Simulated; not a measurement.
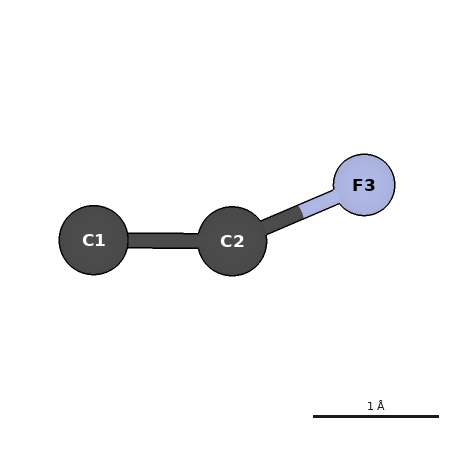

Source: calculation with the program.

Charge +1, singlet. Geometry: atoms displaced at random (about 0.05 Å) from a stationary point of GFN2-xTB.

What are the angles C1–C2–F3?

```
   angle  degrees
C1–C2–F3    154.6
```

The CCSD(T)/def2-TZVPP run behind this (3 atoms in its input) took 27 s (wall time) on 4 threads (processor not recorded). The program was a development build.
